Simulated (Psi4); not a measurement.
**MP2/def2-TZVPP run of SeO2 (selenium dioxide)**

Aim: the vertical ionisation energy of SeO2 (selenium dioxide) at MP2/def2-TZVPP, from 2 runs. 

The results are computed with Psi4 1.11.

2 further runs of the same task are left out: 2 set aside as unsound or not needed.

## 1. Starting point

SeO2: 3 atoms, total charge 0, spin state singlet. As SMILES, `O=[Se]=O`. The shape is that of a PBE0-D4/def2-TZVP optimisation.

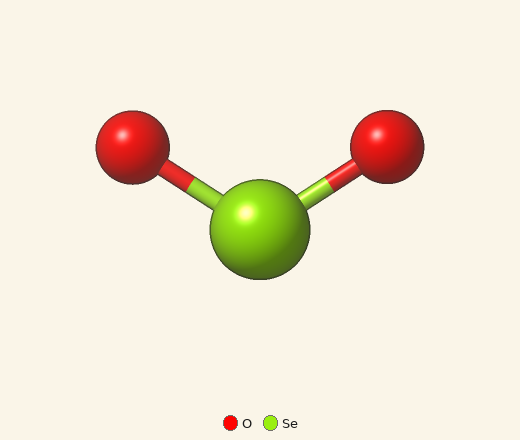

Viewed from a chosen angle; oxygen red, selenium green.

## 2. A single-point energy at MP2/def2-TZVPP

o2se.xyz

```xyz
3
O2Se
O      0.450000    -1.291360     0.094840
Se    -0.515880    -0.067700    -0.261270
O      0.065880     1.359070     0.166440
```

run.py

```python
import numpy as np
from ase.calculators.psi4 import Psi4
from ase.io import read

atoms = read('o2se.xyz')
calc = Psi4(atoms=atoms, method='mp2', basis='def2-TZVPP', memory='1600MB', num_threads=1, charge=0, multiplicity=1, label='o2se', reference='rhf')
calc.psi4.set_options({'puream': True, 'e_convergence': 1e-09, 'd_convergence': 1e-08, 'scf_type': 'pk', 'num_frozen_docc': 11, 'mp2_type': 'conv'})
atoms.calc = calc

print(f'energy: {atoms.get_potential_energy():.6f} eV')
```

The run is started by

```console
$ python run.py
```

o2se.dat:

```text
[...]
  Running in c1 symmetry.
[...]
  Nuclear repulsion =  192.664803039660285
[...]
  Multiplicity = 1
[...]
  Nalpha       = 25
  Nbeta        = 25
[...]
    Number of basis functions: 110
[...]
   @RHF iter   1: -2549.17750542859676   -2.98078e+00   1.44592e-02 ADIIS/DIIS
[...]
   @RHF iter  12: -2549.53006423911484   -8.64020e-12   9.50292e-09 DIIS
[...]
    Orbital Energies [Eh]
    ---------------------
    Doubly Occupied:
       1A   -461.005604     2A    -60.802272     3A    -54.404365
       4A    -54.402175     5A    -54.401956     6A    -20.605854
       7A    -20.605830     8A     -9.070528     9A     -6.805785
      10A     -6.799585    11A     -6.797608    12A     -2.796891
      13A     -2.794637    14A     -2.789723    15A     -2.789075
      16A     -2.785167    17A     -1.405031    18A     -1.324220
      19A     -0.856804    20A     -0.638070    21A     -0.631157
      22A     -0.597572    23A     -0.511493    24A     -0.477660
      25A     -0.476880
[...]
  @RHF Final Energy: -2549.53006423911484
   => Energetics <=
    Nuclear Repulsion Energy =            192.6648030396602849
    One-Electron Energy =               -3931.2378496342280414
    Two-Electron Energy =                1189.0429823554527502
    Total Energy =                      -2549.5300642391148358
[...]
 Multipole Moments:
 ------------------------------------------------------------------------------------
     Multipole            Electronic (a.u.)      Nuclear  (a.u.)        Total (a.u.)
 ------------------------------------------------------------------------------------
 L = 1.  Multiply by 2.5417464519 to convert [e a0] to [Debye]
 Dipole X            :         -3.6804439            2.4959768           -1.1844672
 Dipole Y            :         -0.4830030            0.3275683           -0.1554347
 Dipole Z            :         -1.8640017            1.2641160           -0.5998857
 Magnitude           :                                                    1.3367817
[...]
	SCS-MP2 Total Energy (a.u.)        : -2550.26879398763640
	SOS-MP2 Total Energy (a.u.)        : -2550.19490268986056
	SCSN-MP2 Total Energy (a.u.)       : -2549.92021029137140
[...]
	SOS-PI-MP2 Total Energy (a.u.)     : -2550.30570909831795
[...]
	MP2 Total Energy (a.u.)            : -2550.30577017473024
[...]
```

On the terminal:

```text
energy: -69397.354792 eV
```

Wall time 21 s (1 thread of Intel Xeon Platinum 8488C (Sapphire Rapids), shared host); peak memory 0.8 GiB.

## 3. The doublet cation, same level

calc.dat

```
memory 1600 mb

molecule mol {
  1 2
  O      0.450000    -1.291360     0.094840
  Se    -0.515880    -0.067700    -0.261270
  O      0.065880     1.359070     0.166440
  symmetry c1
}

set {
  reference uhf
  puream true
  e_convergence 1e-09
  d_convergence 1e-08
  scf_type pk
  num_frozen_docc 11
  mp2_type conv
  maxiter 100
}

energy('mp2/def2-TZVPP')
print_variables()
```

The run is started by

```console
$ psi4 calc.dat calc.out -n 1
```

calc.out:

```text
[...]
  Running in c1 symmetry.
[...]
  Nuclear repulsion =  192.664803039660285
[...]
  Multiplicity = 2
[...]
  Nalpha       = 25
  Nbeta        = 24
[...]
    Number of basis functions: 110
[...]
   @UHF iter   1: -2548.77232260314668   -2.57560e+00   1.40636e-02 ADIIS/DIIS
[...]
   @UHF iter  24: -2549.11894077757870   -5.00222e-12   6.51615e-09 DIIS
[...]
   @S^2 Observed:                9.141263022E-01
[...]
    Orbital Energies [Eh]
    ---------------------
    Alpha Occupied:
       1A   -461.329813     2A    -61.126120     3A    -54.727400
       4A    -54.726992     5A    -54.724423     6A    -20.968133
       7A    -20.968110     8A     -9.391996     9A     -7.125257
      10A     -7.123425    11A     -7.115903    12A     -3.117080
      13A     -3.114141    14A     -3.112113    15A     -3.110565
      16A     -3.107940    17A     -1.760141    18A     -1.692452
      19A     -1.184336    20A     -1.009015    21A     -0.966368
      22A     -0.924905    23A     -0.863853    24A     -0.849028
      25A     -0.844296
    Alpha Virtual:
[...]
  @UHF Final Energy: -2549.11894077757870
   => Energetics <=
    Nuclear Repulsion Energy =            192.6648030396602849
    One-Electron Energy =               -3915.1394078124194493
    Two-Electron Energy =                1173.3556639951800662
    Total Energy =                      -2549.1189407775791551
  UHF NO Occupations:
  HONO-2 :   23  A 1.9901162
  HONO-1 :   24  A 1.9335429
[...]
 Multipole Moments:
 ------------------------------------------------------------------------------------
     Multipole            Electronic (a.u.)      Nuclear  (a.u.)        Total (a.u.)
 ------------------------------------------------------------------------------------
 L = 1.  Multiply by 2.5417464519 to convert [e a0] to [Debye]
 Dipole X            :         -3.5725314            2.7976868           -0.7748446
 Dipole Y            :         -0.4199253            0.3288447           -0.0910806
 Dipole Z            :          0.0000000           -0.0000000            0.0000000
 Magnitude           :                                                    0.7801794
[...]
	SCS-MP2 Total Energy (a.u.)        : -2549.81513829020014
	SOS-MP2 Total Energy (a.u.)        : -2549.74356805401248
	SCSN-MP2 Total Energy (a.u.)       : -2549.49683162465044
[...]
	SOS-PI-MP2 Total Energy (a.u.)     : -2549.84767260008448
[...]
	MP2 Total Energy (a.u.)            : -2549.85417421650345
[...]
```

Run time: 25 s. Hardware: 1 thread of Intel Xeon Platinum 8488C (Sapphire Rapids), shared host; peak memory 0.79 GiB.

## 4. Results

Level: MP2/def2-TZVPP, 11 core orbitals frozen.

| quantity | value |
| --- | --- |
| singlet SeO2: total energy | -2550.30577 Eh |
| singlet SeO2: HOMO energy (Hartree–Fock orbitals) | -12.98 eV |
| singlet SeO2: LUMO energy (Hartree–Fock orbitals) | -0.77 eV |
| singlet SeO2: HOMO–LUMO gap (Hartree–Fock orbitals) | 12.21 eV |
| singlet SeO2: correlation energy (11 core orbitals frozen) | -775.7 mEh |
| doublet cation: total energy | -2549.85417 Eh |
| doublet cation: HOMO energy (Hartree–Fock orbitals) (highest over α and β) | -19.42 eV |
| doublet cation: LUMO energy (Hartree–Fock orbitals) (lowest over α and β) | -9.38 eV |
| doublet cation: correlation energy (11 core orbitals frozen) | -735.2 mEh |
| doublet cation: ⟨S²⟩ of the reference determinant | 0.914 |
| vertical ionisation energy (to the doublet cation) | 12.289 eV |

Removing an electron at fixed nuclei costs 12.29 eV (283 kcal/mol). ⟨S²⟩ (doublet cation) is 0.91 where a pure doublet has 0.75: the reference is spin-contaminated.
